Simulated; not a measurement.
# Monolayer HfSeS (1H type, a generated structure): relaxation and tunnelling images

The task: relax monolayer HfSeS (1H type, a generated structure) and compute the vacuum tail of its states by energy, as an STM tip samples it.

Program: an electronic-structure code. Level of theory: DFT PBE+D3(BJ), scalar-relativistic, plane waves, PAW. These are calculated values, not measurements.

**1. The starting structure**

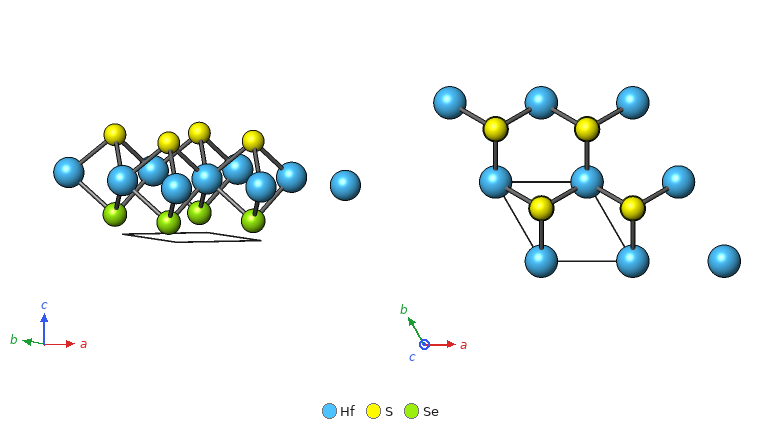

Start, viewed from the side (left, normal up) and from above (right); hafnium blue, sulfur yellow, selenium green; 2×2 surface cells, with atoms on the cell's edges repeated; the outline under the slab is one cell, and the vacuum is left out.

Coordinates:

```cif
data_structure
_symmetry_space_group_name_H-M 'P 1'
_symmetry_Int_Tables_number 1
_cell_length_a 3.6971
_cell_length_b 3.6971
_cell_length_c 20.4709
_cell_angle_alpha 90.000
_cell_angle_beta 90.000
_cell_angle_gamma 120.000
_cell_volume 242.31
loop_
_atom_site_label
_atom_site_type_symbol
_atom_site_fract_x
_atom_site_fract_y
_atom_site_fract_z
_atom_site_occupancy
Hf1 Hf 0.00000 0.00000 0.50000 1
S1 S 0.33333 0.66667 0.58478 1
Se1 Se 0.33333 0.66667 0.41522 1
```

Free-standing sheet.

**2. Relaxing the sheet and its cell in the plane**

The input, input.yaml:

```yaml
crystal:
  lattice:
    - [3.697058, 0.0, 0.0]
    - [-1.848529, 3.20174615, 0.0]
    - [0.0, 0.0, 20.4708787481]
  atoms:
    - { symbol: Hf, position: [0.0, 0.0, 0.5] }
    - { symbol: S, position: [0.33333333, 0.66666667, 0.5847760077] }
    - { symbol: Se, position: [0.33333333, 0.66666667, 0.4152239923] }
basis:
  ecutwfc: 420.0
  fft_grid_basis: typed
kpoints:
  mp_grid: { grid: [12, 12, 1] }
hamiltonian:
  xc: pbe
  dispersion: d3bj
  pseudopotentials: { kind: paw }
scf:
  occupations: { method: gaussian, width: 0.05 }
output:
  forces: true
  eigenvalues: true
  stress: true
efield:
  axis: 3
  dipole_correction: true
  ramp_width: 0.04
relax:
  adjacent_minimum: "off"
  f_tol: 0.02
  max_steps: 60
  cell: { fix: [c, alpha, beta], stress_tol: 0.05 }
```

Run with:

```sh
$ dft run input.yaml --threads 1 --pin off --max-ram 2211MiB --backend cpu --events-out ev --progress --plain --runs-dir out
```

The program printed, shortened:

```text
Warning: RAYON_NUM_THREADS=1 ignored (pool sized by the plan → 1); use --threads N
[...]
Pseudopotentials: kind: paw
Pseudopotential: Hf, paw, valence charge 26, recommended cutoff 420 eV (normal), Hf.paw
Pseudopotential: S, paw, valence charge 6, recommended cutoff 420 eV (normal), S.paw
Pseudopotential: Se, paw, valence charge 16, recommended cutoff 420 eV (normal), Se.paw
Functional definition: PBE
[...]
Crystal: 3 atoms, lattice volume = 242.315 Å³
Basis set: ecut = 420 eV, 4761 PW (Γ), exchange–correlation on 50×50×288 points (8 copies of the dense FFT grid, shifted against one another)
Bands: 29, of which v1, the nominal top of the filled ones, is band 24 counted from 1 (23 counted from 0)
Symmetry: 6 space group operations
Space group: P3m1 (ITA 156), of the structure as read, at distance tolerance 6.2e-5 Å
k-points: 19 of 144 (time reversal used)
[...]
SCF iter   1: F=—  HF=-22096.601877 eV  |F-HF|=—  |Δ(HF+E_count)|=         —  Δρ=2.07e-3  dr2=1.22e-2  ethr=1.77e-3  p=-0.051 e·Å  D=-3.84e-2 V/Å  ΔV_dip=0.79 eV  dr2_dipole=1.86e-3  V_vac-E_F(+/−)=6.41/5.62 eV  ⟨swp⟩=7.7  Hψ=2473  notcnv=0
[...]
relax step   1: F+E_penalty+E_count = -22096.60776086 eV  Δ(F+E_penalty+E_count) = +0.000e0 eV  max|allowed force component| = 2.424e0 eV/Å  Δτ_max = 0.0000 Å  P = -2.876 GPa  Ω = 242.315 Å³  fix = [c, alpha, beta]  reactions: c -3.787 GPa  (9 SCF iters, dr2 threshold 1.00e-7 eV, accepted)
[...]
SCF converged after 8 iterations
Free energy (F): -22097.033894 eV
[...]
E sigma→0 (E₀):  -22097.033894 eV
Fermi energy:    -1.063905 eV
Dipole field:    D = 0.002094 V/Å  (p = 0.002625 e·Å, saw-weighted, corrected)
Work function:   Φ+ = 6.0258 eV   Φ− = 6.0687 eV
Levels:          The Fermi level and band energies are counted from a zero that moves with the ramp; work functions are not
[...]
--- Forces (eV/Å), atoms counted from 1 ---
  atom   1  Hf     0.00000000    -0.00000000    -0.00178434
  atom   2  S      0.00000000    -0.00000000    -0.00559537
  atom   3  Se     0.00000000    -0.00000000     0.00738057
[...]
--- Stress (GPa, compression-positive) ---
       -0.017621       0.000000       0.000000
        0.000000      -0.017621       0.000000
        0.000000       0.000000      -0.018767
  P = ⅓ Tr σ = -0.0180 GPa (-0.180 kbar)
--- Band table (eV; the first three rows and the last of 19) ---
[...]
--- Relaxed structure (5 steps of the walk, 4 accepted, 1 SCFs on fresh bases) ---
  F+E_penalty+E_count = -22097.03389382 eV   max|allowed force component| = 7.380e-3 eV/Å   (the final SCF, on the basis selected at the relaxed cell)
  cell:  # Å, volume = 226.8609 Å³
    - [3.5772247061640092, 0.0, 8.289475622518369e-128]
    - [-1.7886123530820046, 3.097967470583356, 1.0974251589209116e-127]
    - [4.5899428756977336e-127, 9.666568942169593e-127, 20.4708787481]
  atoms:
    - { symbol: Hf, position: [-3.700743401630845e-17, -2.467162295326584e-17, 0.5037815826717512] }
    - { symbol: S, position: [0.3333333333333334, 0.6666666666666667, 0.5774968200343713] }
    - { symbol: Se, position: [0.3333333333333334, 0.6666666666666667, 0.41872159729387765] }
```

It took 2.7 min on 1 thread of Arm Neoverse N1, shared host; peak memory 0.48 GiB.

The steps of the relaxation:

| step | E - E(step 1) (eV/cell) | largest force component (eV/Å) |
| --- | --- | --- |
| 1 | 0.0000 | 2.4242 |
| 2 | -0.3683 | 0.4014 |
| 3 | -0.4228 | 0.3391 |
| 4 | -0.4197 | 0.4464 |
| 5 | -0.4267 | 0.0077 |
| 6 | -0.4261 | 0.0074 |

Step 1 is the start. Step 6 repeats the geometry before it on a plane-wave basis chosen anew for that cell, so its energy need not be comparable with the rows above. Step 4 was tried and not accepted.

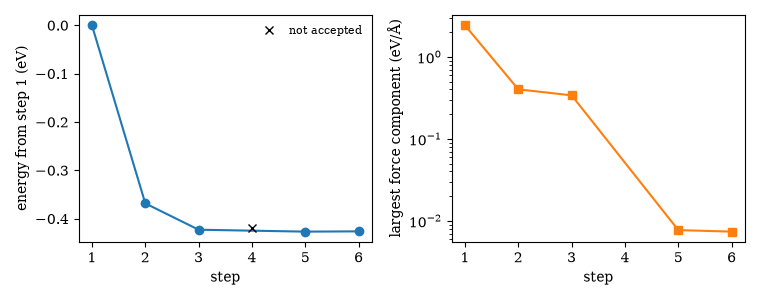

Energy and largest force along the relaxation.

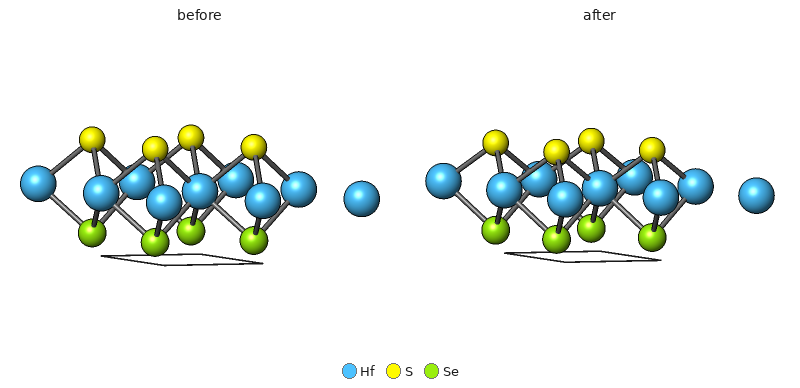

The structure before (left) and after (right) the relaxation, drawn at the same scale.

|  | before | after | change |
| --- | --- | --- | --- |
| a (Å) | 3.697 | 3.577 | -3.2 % |
| b (Å) | 3.697 | 3.577 | -3.2 % |
| γ (°) | 120.00 | 120.00 | +0.0 % |
| thickness between outer atoms (Å) | 3.471 | 3.250 | -6.4 % |

A dipole layer in the vacuum cancels the field that periodic copies would set up if the slab's two faces differ.

Read from this run: gap on the mesh 0.91 eV.

**3. The cell for the images**

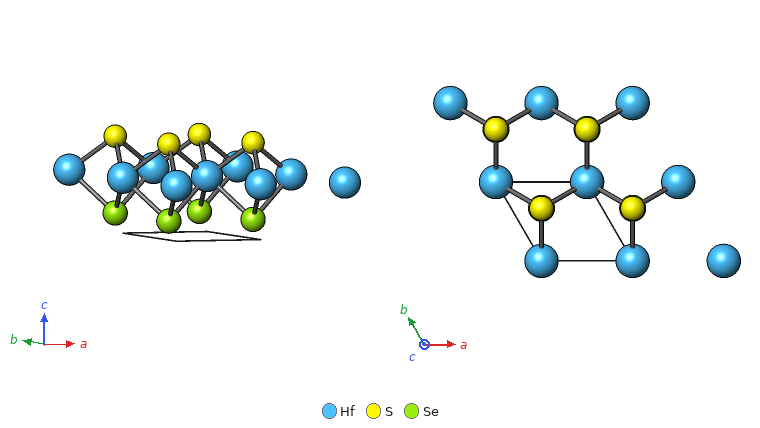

Clean surface before relaxation, seen from the side (left, normal up) and from above (right); hafnium blue, sulfur yellow, selenium green. 2×2 surface cells are drawn, with atoms on the cell's edges repeated; the outline under the slab is one cell, and the vacuum is left out.

**4. Relaxing the atoms**

The input, input.yaml:

```yaml
crystal:
  lattice:
    - [3.5772247062, 0.0, 0.0]
    - [-1.7886123531, 3.0979674706, 0.0]
    - [0.0, 0.0, 20.2502683329]
  atoms:
    - { symbol: Hf, position: [0.0, 0.0, 0.50573417] }
    - { symbol: S, position: [0.3333333333, 0.6666666667, 0.5802524757] }
    - { symbol: Se, position: [0.3333333333, 0.6666666667, 0.4197475243] }
basis:
  ecutwfc: 420.0
  fft_grid_basis: typed
kpoints:
  mp_grid: { grid: [9, 9, 1] }
hamiltonian:
  xc: pbe
  dispersion: d3bj
  pseudopotentials: { kind: paw }
scf:
  occupations: { method: gaussian, width: 0.05 }
output:
  forces: true
  eigenvalues: true
efield:
  axis: 3
  dipole_correction: true
  ramp_width: 0.04
relax:
  adjacent_minimum: "off"
  f_tol: 0.04
  max_steps: 40
```

Run with:

```sh
$ dft run input.yaml --threads 1 --pin off --max-ram 2211MiB --backend cpu --events-out ev --progress --plain --runs-dir out
```

The program printed, shortened:

```text
Warning: RAYON_NUM_THREADS=1 ignored (pool sized by the plan → 1); use --threads N
[...]
[... 5 set-up lines as earlier in the session ...]
[...]
Crystal: 3 atoms, lattice volume = 224.416 Å³
Basis set: ecut = 420 eV, 4333 PW (Γ), exchange–correlation on 48×48×288 points (8 copies of the dense FFT grid, shifted against one another)
Bands: 29, of which v1, the nominal top of the filled ones, is band 24 counted from 1 (23 counted from 0)
[... 1 set-up line as earlier in the session ...]
Space group: P3m1 (ITA 156), of the structure as read, at distance tolerance 6.1e-5 Å
k-points: 12 of 81 (time reversal used)
[...]
SCF converged after 5 iterations
Free energy (F): -22097.033553 eV
[...]
E sigma→0 (E₀):  -22097.033553 eV
Fermi energy:    -1.005016 eV
Dipole field:    D = 0.002183 V/Å  (p = 0.002708 e·Å, saw-weighted, corrected)
Work function:   Φ+ = 6.0205 eV   Φ− = 6.0647 eV
Levels:          The Fermi level and band energies are counted from a zero that moves with the ramp; work functions are not
[...]
--- Forces (eV/Å), atoms counted from 1 ---
  atom   1  Hf     0.00000000    -0.00000000    -0.00383432
  atom   2  S      0.00000000    -0.00000000    -0.00630006
  atom   3  Se     0.00000000    -0.00000000     0.01011193
[...]
--- Band table (eV; the first three rows and the last of 12) ---
[...]
--- Relaxed structure (2 steps of the walk, 2 accepted, 0 SCFs on fresh bases) ---
  F+E_penalty+E_count = -22097.03355329 eV   max|allowed force component| = 1.012e-2 eV/Å
  atoms:
    - { symbol: Hf, position: [0.0, -3.700743415524894e-17, 0.50573417] }
    - { symbol: S, position: [0.33333333333333326, 0.6666666666666665, 0.5802524757] }
    - { symbol: Se, position: [0.33333333333333326, 0.6666666666666665, 0.41974752429999995] }
```

Run time: 26 s. Hardware: 1 thread of Arm Neoverse N1, shared host; peak memory 0.43 GiB.

Relaxation path:

```csv
step,E - E(step 1) (eV/cell),largest force component (eV/Å)
1,0.0000,0.0101
2,0.0000,0.0101
```

Step 1 is the start.

Read from this run: gap on the mesh 0.92 eV.

**5. Densities by energy window**

The windows are in eV from the zero of bias; a denser mesh resolves them.

input.yaml, as its differences from that of step 4:

```diff
@@ -13,3 +13,3 @@
 kpoints:
-  mp_grid: { grid: [9, 9, 1] }
+  mp_grid: { grid: [33, 33, 1] }
 hamiltonian:
@@ -23,2 +23,16 @@
   eigenvalues: true
+  band_densities:
+    - { e_range: [-2.45, -1.65] }
+    - { e_range: [-1.65, -1.05] }
+    - { e_range: [-1.05, -0.7] }
+    - { e_range: [-0.7, 0.0] }
+    - { e_range: [0.0, 0.7] }
+    - { e_range: [0.7, 1.05] }
+    - { e_range: [1.05, 1.65] }
+    - { e_range: [1.65, 2.25] }
+  band_residual_tolerance: 1.0e-05
+  write_potential: true
+  elf: true
+  write_density: true
+  volumetric_format: npy
 efield:
@@ -27,5 +41,7 @@
   ramp_width: 0.04
-relax:
-  adjacent_minimum: "off"
-  f_tol: 0.04
-  max_steps: 40
+checkpoint:
+  read: start.run
+  write: ck
+  compress: false
+  write_wavefunctions: false
+  write_every: 100000
```

Run with:

```sh
$ dft run input.yaml --threads 1 --pin off --max-ram 2211MiB --backend cpu --events-out ev --progress --plain --runs-dir out
```

The program printed, shortened:

```text
Warning: RAYON_NUM_THREADS=1 ignored (pool sized by the plan → 1); use --threads N
[...]
[... 5 set-up lines as earlier in the session ...]
[...]
Crystal: 3 atoms, lattice volume = 224.416 Å³
Basis set: ecut = 420 eV, 4333 PW (Γ), exchange–correlation on 48×48×288 points (8 copies of the dense FFT grid, shifted against one another)
Bands: 29, of which v1, the nominal top of the filled ones, is band 24 counted from 1 (23 counted from 0)
[... 2 set-up lines as earlier in the session ...]
k-points: 108 of 1089 (time reversal used)
[...]
  atom   1  Hf     0.00000000    -0.00000000    -0.00140025
  atom   2  S      0.00000000    -0.00000000    -0.00548386
  atom   3  Se     0.00000000    -0.00000000     0.00690359
[...]
--- Band table (eV; the first three rows and the last of 108) ---
[...]
--- Band densities, each state counted as filled ---
  window                                       electrons  max residual (eV)  cut levels
  e_range: [-2.45, -1.65]                       2.640955             3.4e-9           0
  e_range: [-1.65, -1.05]                       0.848485             3.5e-9           0
  e_range: [-1.05, -0.7]                        2.077135             3.5e-9           0
  e_range: [-0.7, 0]                            0.797062             3.5e-9           0
  e_range: [0, 0.7]                             0.584022             2.7e-6           0
  e_range: [0.7, 1.05]                          0.804408             3.5e-6           0
  e_range: [1.05, 1.65]                         0.455464             3.5e-6           0
  e_range: [1.65, 2.25]                         0.156107             3.5e-6           0
```

It took 2.3 min on 1 thread of Arm Neoverse N1, shared host; peak memory 0.76 GiB.

This gives gap on the mesh 0.91 eV.

band_densities.tsv:

```
# window	n_electrons	max_residual_ev	n_cut_levels
# fermi_ev = -1.009595
# range_zeros_ev = -1.009595
# range_zeros_ev: from where a range's energies are measured, in spin up and in spin down where the run solves two channels
e_range_-2.45_-1.65	2.640955	3.428e-9	0
e_range_-1.65_-1.05	0.848485	3.497e-9	0
e_range_-1.05_-0.7	2.077135	3.479e-9	0
e_range_-0.7_0	0.797062	3.493e-9	0
e_range_0_0.7	0.584022	2.716e-6	0
e_range_0.7_1.05	0.804408	3.523e-6	0
e_range_1.05_1.65	0.455464	3.523e-6	0
e_range_1.65_2.25	0.156107	3.460e-6	0
```

**6. STM images**

Simulated STM (Tersoff–Hamann, s-wave tip, no tip–sample forces). Zero bias lies in the gap, 0.45 eV above the top filled level.

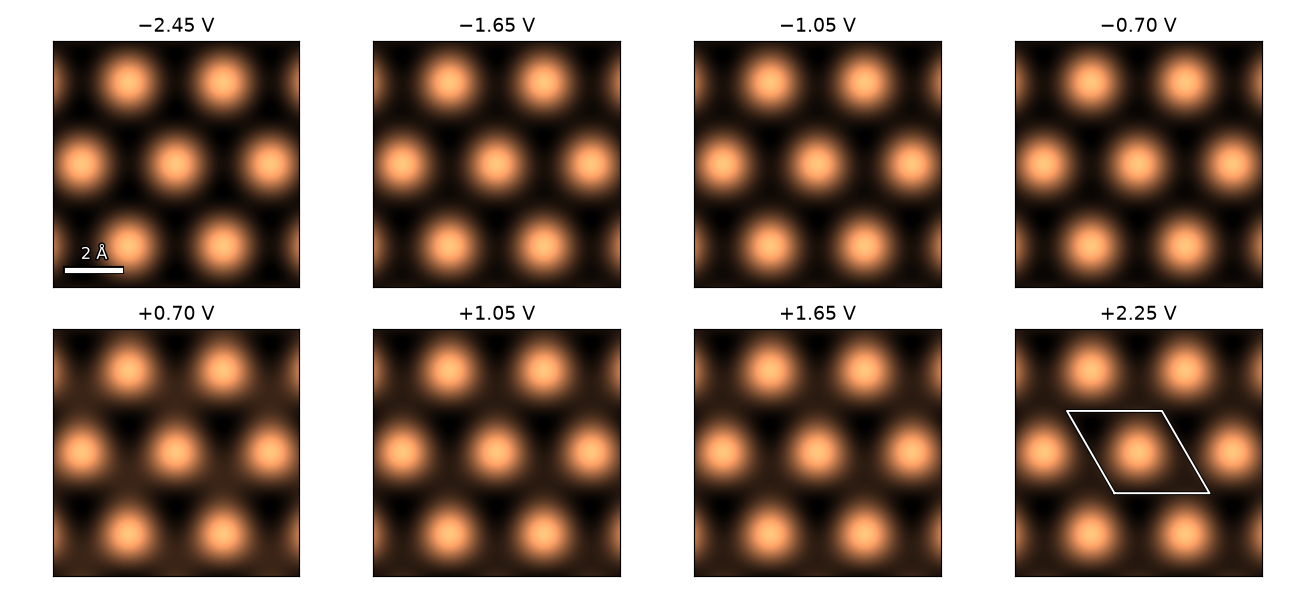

Constant-height images of monolayer HfSeS (1H type, a generated structure) at 8 sample biases, each on its own colour scale; the last shows the surface cell.

> How do the images change with bias?

```
   bias  height (Å)  bright/dark  brightest over
−2.45 V         2.5          5.9     top S atoms
−1.65 V         2.5          8.2     top S atoms
−1.05 V         2.5          9.8     top S atoms
−0.70 V         2.5            5     top S atoms
+0.70 V         2.5            5     top S atoms
+1.05 V         2.5            4     top S atoms
+1.65 V         2.5            5     top S atoms
+2.25 V         2.5          4.1     top S atoms
```

The slab has a gap of 0.91 eV on its k-mesh, so no current flows between −0.45 V and +0.46 V.

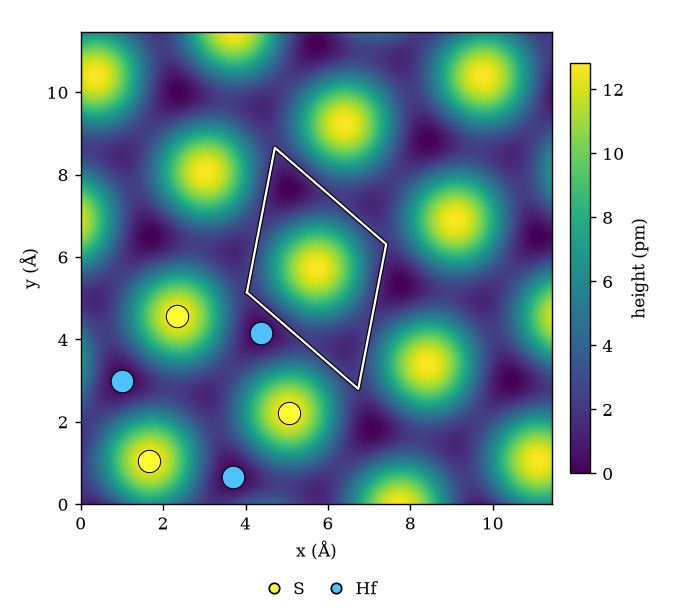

Constant-current image at a set point of 5.9 × 10⁻⁷ e/Å³, bias −0.70 V (filled states); exposed atoms are drawn over one corner and one cell is outlined.

The brightest spots lie over the top S atoms; the darkest points are over the Hf atoms about 1.5 Å below the slab's top atoms. The corrugation is 13 pm at a mean tip height of 4.5 Å.

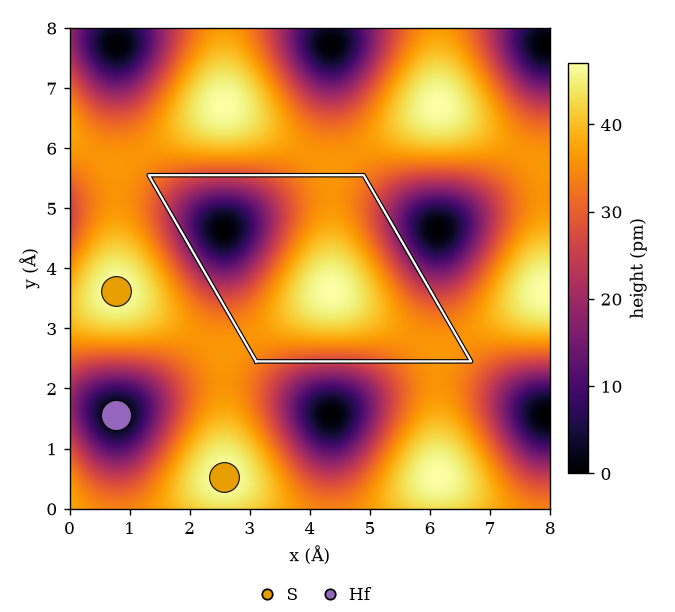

Constant-current image at a set point of 2.0 × 10⁻⁶ e/Å³, bias +0.70 V (empty states); exposed atoms are drawn over one corner and one cell is outlined.

The brightest spots lie over the top S atoms, with weaker maxima over hollow sites; the darkest points are over the Hf atoms about 1.5 Å below the slab's top atoms. The corrugation is 47 pm at a mean tip height of 3.5 Å.

**7. Decay, spin and depth**

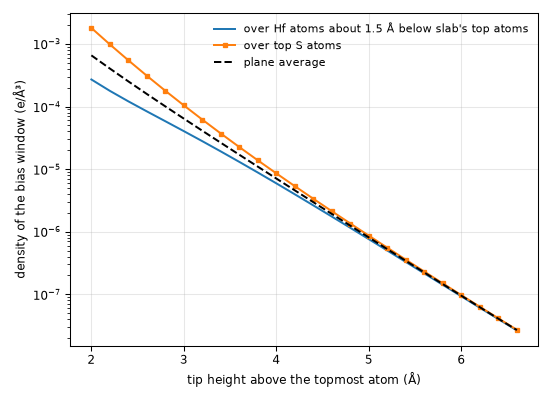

Approach curves over monolayer HfSeS (1H type, a generated structure) at a sample bias of +2.25 V.

> Estimate the decay constant and the apparent barrier, and compare with the vacuum level.

Near 4 Å the plane average falls as exp(−2.18 z/Å), a factor of 8.9 per ångström, which gives an apparent barrier of 4.5 eV (0.952 eV Å² times the slope squared). The vacuum level lies 6.03 eV above zero bias. The apparent barrier is lower, since the highest empty states in the window lie nearer the vacuum level.

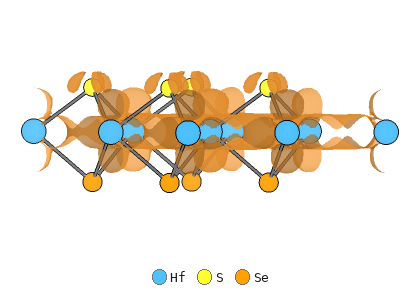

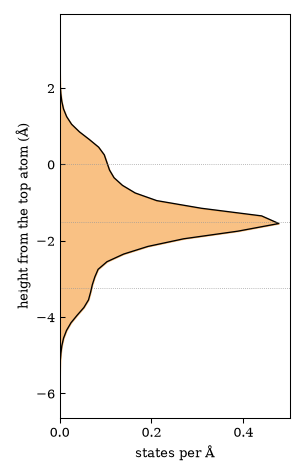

Density of all states between +0.70 and +1.05 eV from the zero of bias in the gap in monolayer HfSeS (1H type, a generated structure): orange isosurface at 2.3 × 10⁻² e/Å³, seen from the side, and its sum over planes (dotted lines mark the atomic planes).

The density is that of the smooth PAW orbitals, smoothed near the nuclei.

> How is this energy window spread over the atomic planes?

The window holds 0.8 states per cell. Shares by plane, top to bottom: S 21 %, Hf 62 %, Se 16 %. 

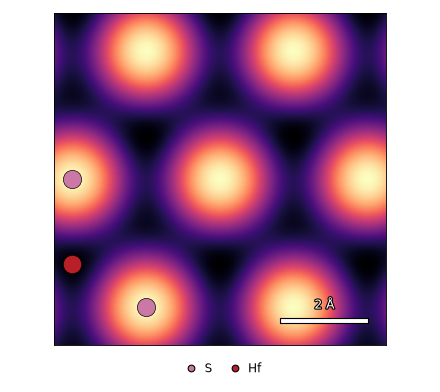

Map of the apparent barrier height, 0.952 eV Å² × (d ln I/dz)², 3.8 Å above monolayer HfSeS (1H type, a generated structure) at −0.70 V; lighter colours are higher.

> Where is the apparent barrier highest and lowest, and over what range?

It is highest, 8.3 eV, over the top S atoms, and lowest, 6.0 eV, over the Hf atoms about 1.5 Å below the slab's top atoms. The vacuum level lies 6.03 eV above zero bias.

**8. What came out**

| quantity | value |
| --- | --- |
| vacuum level over zero bias, top face | 6.03 eV |
| gap of the slab on its mesh | 0.91 eV |
| corrugation at −0.70 V, tip 4.5 Å up | 13 pm |
| corrugation at +0.70 V, tip 3.5 Å up | 47 pm |

At −0.70 V the brightest spots lie over the top S atoms; the darkest points are over the Hf atoms about 1.5 Å below the slab's top atoms. At +0.70 V the brightest spots lie over the top S atoms, with weaker maxima over hollow sites; the darkest points are over the Hf atoms about 1.5 Å below the slab's top atoms. A real tip's own states and forces would change the contrast.

The gaps are Kohn-Sham values of a semilocal functional, not quasiparticle or optical gaps. Such gaps usually fall short of the measured ones.
